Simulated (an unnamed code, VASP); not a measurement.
# Cross-check of Bi (bismuthene 3 layers, AB) between VASP and the unnamed code, part 2 of 2

Wanted: the spread between two codes on one cell, functional and k mesh.

VASP 6.6.1 and the unnamed code.

So far: The structure; VASP: band structure, PBE.

## 3. The unnamed code: band structure, PBE

Level of this step: the unnamed code beside VASP: Kohn-Sham DFT, plane waves, PBE (unnamed code).

The unnamed code runs on its default PAW (the set named soft_2) files.

The same cell, functional, mesh and smearing now go to the unnamed code, which takes its cutoff from its data sets.

Contents of input.yaml:

```yaml
crystal:
  lattice:
    - [4.4375250886, 0.0, 0.0]
    - [-2.2187625443, 3.8430094566, 0.0]
    - [0.0, 0.0, 29.22]
  atoms:
    - { symbol: Bi, position: [0.6666666667, 0.3333333333, 0.3114180764] }
    - { symbol: Bi, position: [0.3333333333, 0.6666666667, 0.3692486924] }
    - { symbol: Bi, position: [0.0, 0.0, 0.4585147985] }
    - { symbol: Bi, position: [0.6666666667, 0.3333333333, 0.5163225374] }
    - { symbol: Bi, position: [0.6666666667, 0.3333333333, 0.6433459438] }
    - { symbol: Bi, position: [0.3333333333, 0.6666666667, 0.7011499515] }
hamiltonian:
  xc: pbe
  pseudopotentials: { kind: paw }
kpoints:
  mp_grid: { grid: [12, 12, 1] }
  band_path:
    path:
      - [0.0, 0.0, 0.0]
      - [0.03846, 0.0, 0.0]
      - [0.07692, 0.0, 0.0]
      - [0.15385, 0.0, 0.0]
      - [0.19231, 0.0, 0.0]
      - [0.26923, 0.0, 0.0]
      - [0.30769, 0.0, 0.0]
      - [0.34615, 0.0, 0.0]
      - [0.42308, 0.0, 0.0]
      - [0.46154, 0.0, 0.0]
      - [0.5, 0.0, 0.0]
      - [0.48718, 0.02564, 0.0]
      - [0.47436, 0.05128, 0.0]
      - [0.44872, 0.10256, 0.0]
      - [0.4359, 0.12821, 0.0]
      - [0.41026, 0.17949, 0.0]
      - [0.39744, 0.20513, 0.0]
      - [0.37179, 0.25641, 0.0]
      - [0.35897, 0.28205, 0.0]
      - [0.34615, 0.30769, 0.0]
      - [0.33333, 0.33333, 0.0]
      - [0.30769, 0.30769, 0.0]
      - [0.25641, 0.25641, 0.0]
      - [0.23077, 0.23077, 0.0]
      - [0.20513, 0.20513, 0.0]
      - [0.15385, 0.15385, 0.0]
      - [0.12821, 0.12821, 0.0]
      - [0.07692, 0.07692, 0.0]
      - [0.05128, 0.05128, 0.0]
      - [0.0, 0.0, 0.0]
    npoints: 1
scf:
  occupations: { method: fermi_dirac, width: 0.05 }
  n_extra_bands: 9
efield:
  axis: 3
  dipole_correction: true
  ramp_width: 0.04
output:
  forces: true
  eigenvalues: true
  write_density: true
  write_potential: true
  elf: true
  volumetric_format: npy
```

The run is started by

```console
> dft run input.yaml --threads 4 --pin off --max-ram 9216MiB --backend cpu --events-out ev --progress --plain --runs-dir out
```

Numbers of over 12 decimals in the logs are rounded to 6 here.

Output:

```text
scf.n_extra_bands = 9 over 45 filled bands (N_el = 90.0): the run solves 54 bands
Engine: dft, aarch64-unknown-linux-gnu
Pseudopotentials: kind: paw
Pseudopotential: Bi, paw, valence charge 15, recommended cutoff 420 eV (normal), Bi.paw
Functional definition: PBE
  parameter kappa = 0.804
  parameter beta = 0.066725
  exchange = pbe_x(kappa = kappa, mu = beta*pi^2/3)
  correlation = pbe_c(beta = beta)
Crystal: 6 atoms, lattice volume = 498.302 Å³
Basis set: ecut = 420 eV, 9823 PW (Γ), exchange–correlation on 60×60×400 points (8 copies of the dense FFT grid, shifted against one another)
Bands: 54, of which v1, the nominal top of the filled ones, is band 45 counted from 1 (44 counted from 0)
Symmetry: 6 space group operations
Space group: P3m1 (ITA 156), of the structure as read, at distance tolerance 7.9e-5 Å
k-points: 19 of 144 (time reversal used)
Non-local potential: Bi, projectors of the file, l = 0: 2, l = 1: 2, l = 2: 2, l = 3: 2
PAW form: soft (Blöchl's): semilocal exchange-correlation on the pseudo side does not see the compensation charge
PAW one-centre angular grid: Bi, 590 points (default); XC on 64 Gauss nodes
Initial density: superposition of atomic densities (neutral atoms: chi_scale 0, normalization atom), corrected by the library's trained network
Initial wavefunctions: pseudopotential atomic-orbital guess
Functional: x = pbe(κ = 0.804, μ = 0.219515), c = pbe(β = 0.066725)
SCF iter   1: F=—  HF=-74378.848651 eV  |F-HF|=—  |Δ(HF+E_count)|=         —  Δρ=1.18e-3  dr2=8.18e-2  ethr=1.77e-3  p=-0.001 e·Å  D=-5.09e-4 V/Å  ΔV_dip=0.01 eV  dr2_dipole=1.45e-4  V_vac-E_F(+/−)=4.03/4.02 eV  ⟨swp⟩=9.9  Hψ=4510  notcnv=0  defer=1
efield: sawtooth ramp at fractional position 0.9863 (placed from the atoms, in the widest stretch of the axis that holds none; the zero of the levels goes with the place), width 0.0400; the density the first Hamiltonian is built on has a dipole p = -0.001 e·Å; the dipole correction subtracts the counter field D = -5.09e-4 V/Å, which shifts the + side's vacuum level by +0.01 eV against the − side's; the planar-averaged density in the ramp window peaks in size at 1.0e-5 e/Å³
preconditioner: auto → LDOS  [metal: Δε(μ)=0.069 eV  Ē_g=7.621 eV  σ=0.050 eV  W_gap=0.33  n_scr=84 (ndim 8)  ℏωp=9.1 eV  f_vac=0.498  D(μ)=1.03/eV (n_scr^D=4)  β→1.0]
SCF iter   2: F=—  HF=-74378.863541 eV  |F-HF|=—  |Δ(HF+E_count)|=   1.49e-2  Δρ=1.78e-3  dr2=2.18e-1  ethr=9.09e-5  p=-0.002 e·Å  D=-8.23e-4 V/Å  ΔV_dip=0.02 eV  dr2_dipole=2.95e-3  V_vac-E_F(+/−)=3.72/3.70 eV  ⟨swp⟩=3.0  Hψ=2284  notcnv=0  defer=35
SCF iter   3: F=—  HF=-74378.847490 eV  |F-HF|=—  |Δ(HF+E_count)|=   1.61e-2  Δρ=6.92e-4  dr2=2.69e-2  ethr=9.09e-5  p=-0.001 e·Å  D=-4.97e-4 V/Å  ΔV_dip=0.01 eV  dr2_dipole=1.13e-3  V_vac-E_F(+/−)=3.86/3.84 eV  ⟨swp⟩=3.6  Hψ=1993  notcnv=0  defer=35
SCF iter   4: F=—  HF=-74378.844774 eV  |F-HF|=—  |Δ(HF+E_count)|=   2.72e-3  Δρ=1.84e-4  dr2=1.31e-3  ethr=2.99e-5  p=0.003 e·Å  D=1.05e-3 V/Å  ΔV_dip=-0.03 eV  dr2_dipole=7.26e-5  V_vac-E_F(+/−)=3.80/3.83 eV  ⟨swp⟩=2.0  Hψ=1174  notcnv=0  defer=35
SCF iter   5: F=—  HF=-74378.844642 eV  |F-HF|=—  |Δ(HF+E_count)|=   1.32e-4  Δρ=7.44e-5  dr2=2.02e-4  ethr=1.46e-6  p=0.001 e·Å  D=4.79e-4 V/Å  ΔV_dip=-0.01 eV  dr2_dipole=2.16e-5  V_vac-E_F(+/−)=3.81/3.82 eV  ⟨swp⟩=2.0  Hψ=1150  notcnv=0  defer=35
SCF iter   6: F=—  HF=-74378.844620 eV  |F-HF|=—  |Δ(HF+E_count)|=   2.27e-5  Δρ=2.01e-5  dr2=8.80e-6  ethr=2.24e-7  p=0.002 e·Å  D=7.18e-4 V/Å  ΔV_dip=-0.02 eV  dr2_dipole=5.25e-6  V_vac-E_F(+/−)=3.80/3.82 eV  ⟨swp⟩=2.0  Hψ=1111  notcnv=0  defer=35
SCF iter   7: F=—  HF=-74378.844768 eV  |F-HF|=—  |Δ(HF+E_count)|=   1.49e-4  Δρ=6.57e-6  dr2=7.47e-7  ethr=9.78e-9  p=0.002 e·Å  D=8.35e-4 V/Å  ΔV_dip=-0.02 eV  dr2_dipole=1.27e-9  V_vac-E_F(+/−)=3.80/3.82 eV  ⟨swp⟩=2.0  Hψ=1268  notcnv=0  defer=35
SCF iter   8: F=-74378.844769 eV  HF=-74378.844769 eV  |F-HF|=4.85e-8  |Δ(HF+E_count)|=   2.08e-7  Δρ=2.44e-6  dr2=4.78e-8  ethr=1.11e-10  p=0.002 e·Å  D=8.49e-4 V/Å  ΔV_dip=-0.02 eV  dr2_dipole=2.33e-8  V_vac-E_F(+/−)=3.80/3.82 eV  ⟨swp⟩=17.3  Hψ=9218  notcnv=0
SCF 1 converged in 8 iterations: F = -74378.844769 eV  dr2 = 4.78e-8
  greatest PAW one-centre occupation: 0.987 electrons in one spin orbital (limit 2), on the Bi atom at site 2 (counted from 0), in its partial waves of l = 2
NSCF: frozen V_eff on 30 k-points
efield: sawtooth ramp at fractional position 0.9863 (kept from the solve that this one continues, or follows in the run), width 0.0400; the density the first Hamiltonian is built on has a dipole p = 0.002 e·Å; the dipole correction subtracts the counter field D = 8.49e-4 V/Å, which shifts the + side's vacuum level by -0.02 eV against the − side's; the planar-averaged density in the ramp window peaks in size at 5.0e-7 e/Å³
WARN: The input density's exchange-correlation potential varies sharply where the density is thin. Do not read a vacuum level from v_tot or v_xc, or from such a field of the output density. On a cell that repeats whose density bears no net charge and no dipole along the vacuum's axis use v_es (v_loc + v_h of the components); under efield.dipole_correction with no amplitude use v_es + v_field, which holds any external [...]
SCF converged after 8 iterations
Free energy (F): -74378.844769 eV
Harris-Foulkes:  -74378.844769 eV  (|F-HF|=4.85e-8)
Internal energy: -74378.836774 eV  (E = F + TS)
E sigma→0 (E₀):  -74378.840771 eV
Entropy (-TS):   -0.007994 eV (-1.332 meV/atom)
Fermi energy:    2.029147 eV
Dipole field:    D = 0.000979 V/Å  (p = 0.002695 e·Å, saw-weighted, corrected)
Work function:   Φ+ = 3.7975 eV   Φ− = 3.8261 eV
Levels:          The Fermi level and band energies are counted from a zero that moves with the ramp; work functions are not
--- Per-component energies (eV) ---
  E_band       = -1355.650343
  E_kinetic    = 1811.921176
  E_local      = -66496.718075  (includes V_loc(G=0)·N_el)
  E_nonlocal   = 3355.596121
  E_hartree    = 31275.423174
  E_xc         = -904.109086
  E_vxc        = -860.616598  (∫ρ·V_xc dr)
  E_paw        = -63979.394497  (= ΣΔE_a)
  E_vpaw       = -1716.688730  (= ΣTr[D̂ρ^β])
  E_aug_tail   = -0.002621  (compensation charges beyond the density's cutoff)
  E_efield     = 0.000001  (sawtooth field / dipole correction)
  E_vefield    = 0.016176  (∫n·V_field dr)
  E_ewald      = 20558.447033
  E_smearing   = -0.007994  (= −TS)
  E_closure    = -0.000000  (closes the sum)
  Σ components = -74378.844769   (vs F -74378.844769, Δ=0.00e0)
--- Forces (eV/Å), atoms counted from 1 ---
  atom   1  Bi     0.00000000    -0.00000000     0.03933058
  atom   2  Bi     0.00000000     0.00000000    -0.06509005
  atom   3  Bi     0.00000000    -0.00000000     0.03867710
  atom   4  Bi     0.00000000     0.00000000    -0.05355006
  atom   5  Bi     0.00000000     0.00000000     0.06596195
  atom   6  Bi     0.00000000     0.00000000    -0.02534538
  max |Σ_I F_I| component: 1.59e-5 eV/Å
--- Band table (eV; the first three rows and the last of 19) ---
  k-point 0: bands = [... 41 lower, 1.3770, 1.4856, 1.4856, 1.5832, 1.7071, 2.8525, 3.4923, 3.4923, ... 5 higher]
  k-point 1: bands = [... 41 lower, 1.2490, 1.3334, 1.3916, 1.9893, 2.3729, 2.8556, 3.2869, 3.6044, ... 5 higher]
  k-point 2: bands = [... 41 lower, 0.9436, 1.1381, 1.1609, 1.6481, 2.5482, 2.8648, 3.4796, 3.7970, ... 5 higher]
  k-point 18: bands = [... 41 lower, -0.3563, -0.2472, -0.1741, 0.3875, 2.8245, 2.9728, 3.3005, 3.6596, ... 5 higher]
```

Run time: 22 s. Hardware: 4 threads of Arm Neoverse V2, shared host; peak memory 1.3 GiB.

Reading the cycles: dr2 is the Hartree energy of the density residual (eV), the measure of convergence; HF is the Harris–Foulkes estimate of the energy, which meets the free energy F at convergence.

## 4. Differences

Known differences besides the PAW data sets themselves: the data sets hold 90 valence electrons in the unnamed code (default PAW (the set named soft_2) files) and 30 in VASP; the cutoff is 420 eV in the unnamed code and 300 eV in VASP (PREC = Normal); VASP leaves aspherical gradient terms in its spheres out (LASPH is not set), the unnamed code keeps them. Total energies have different zeros and are not compared.

The two programs side by side:

```tsv
quantity	unnamed code	VASP	difference
work function, lower of the two faces (eV)	3.80	3.81	-0.01
work function, higher of the two faces (eV)	3.83	3.83	-0.01
```

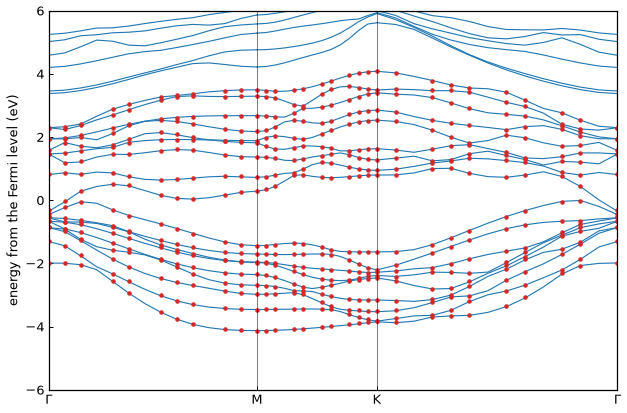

Bands from VASP (lines) and levels from the unnamed code (dots). Dots without a line are higher empty bands that the VASP plot leaves out.

At this near-relaxed geometry the largest component of a force difference is 52 meV/Å. Levels from 3 eV below to 2 eV above the Fermi level differ by 9 meV r.m.s. and 24 meV at most; each VASP level is matched to the nearest of the unnamed code, which flatters the figure a little.

## 5. What moves the difference

The difference is large enough to ask for its cause, so further runs change the set-up of one program at a time, as the table lists.

```tsv
run	r.m.s. force difference (meV/Å)
as above	25
The unnamed code's larger PAW set (cutoff 600 eV)	19
norm-conserving potentials (cutoff 898 eV)	19
```

Wall times of the further runs, in the table's order: the unnamed code 55 s and the unnamed code 88 s, on 4 threads of Arm Neoverse V2, shared host.

## 6. Summary of results

| Property | Result |
| --- | --- |
| r.m.s. force difference (band structure, PBE) | 25 meV/Å |

In words: The r.m.s. force difference is 25 meV/Å (band structure, PBE), beyond the 12 meV/Å picked in this series as the mark of a large difference. For band structure, PBE: no further run halves the r.m.s. force difference; only the unnamed code's side was varied, and the unnamed code's runs with other potentials lie closer to each other than to VASP, which for this quantity points to VASP's side; this was not tested here. Differences of this kind measure data sets and numerical settings, not the functional's error against experiment.

[Lines on the potential files, build, host, timing and source positions are cut from VASP's logs without a mark.]

[Logs are printed without paths, hosts, clocks, repeated set-up lines and the standing remarks that a program may print on its own settings, such as how far it seeks lower states.]

[Hosts, paths, dates, database ids (printed as entryN), source tags and the programs' standing remarks are cut or masked in the printed files.]
